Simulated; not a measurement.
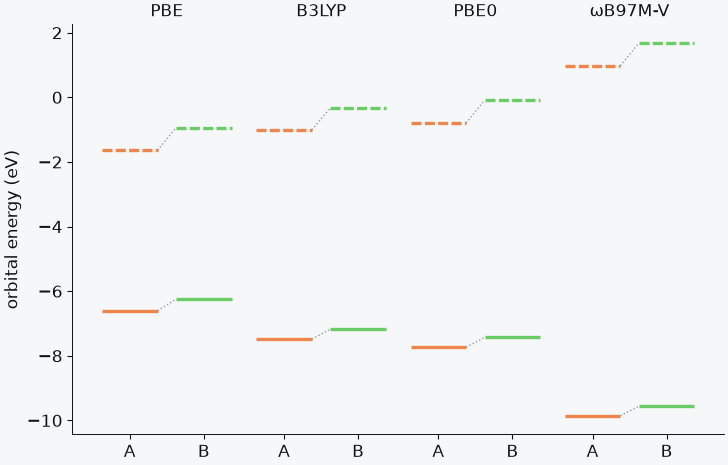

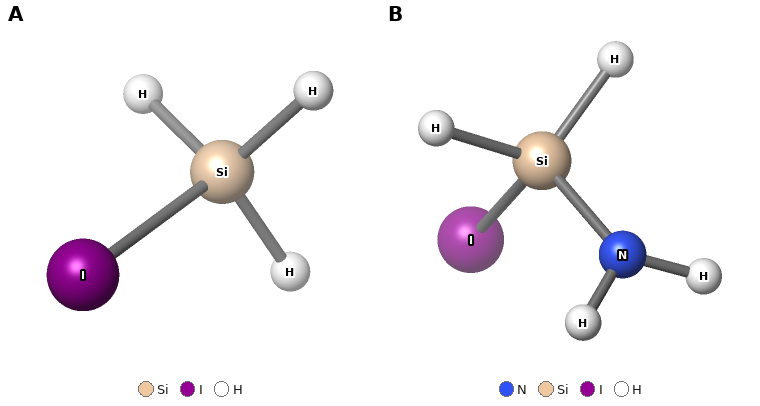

One change: A, SiH₃I (SMILES [SiH3]I), becomes B, SiNH₄I (SMILES N[SiH2]I). H on Si is replaced by NH₂. HOMO (solid) and LUMO (dashed) computed in def2-TZVPP at PBE0-D4/def2-TZVP geometries, both minima by their frequencies, gas phase. Empty levels above zero depend strongly on the basis.

Q: What does the change do to HOMO and LUMO?

A: PBE: the HOMO rises by 0.36 eV, the LUMO rises by 0.70 eV, and the separation goes from 4.97 to 5.31 eV. B3LYP: the HOMO rises by 0.31 eV, the LUMO rises by 0.68 eV, and the separation goes from 6.47 to 6.85 eV. PBE0: the HOMO rises by 0.31 eV, the LUMO rises by 0.71 eV, and the separation goes from 6.94 to 7.34 eV. ωB97M-V: the HOMO rises by 0.30 eV, the LUMO rises by 0.71 eV, and the separation goes from 10.83 to 11.24 eV.

Q: Do the functionals agree on the effect?

A: They agree on the direction for both levels; the HOMO shift lies between 0.30 and 0.36 eV and the LUMO shift between 0.68 and 0.71 eV, while the separations themselves differ by up to 5.9 eV between functionals.

Note: core potentials past krypton; spin-orbit coupling is left out, and with I it can shift these values.
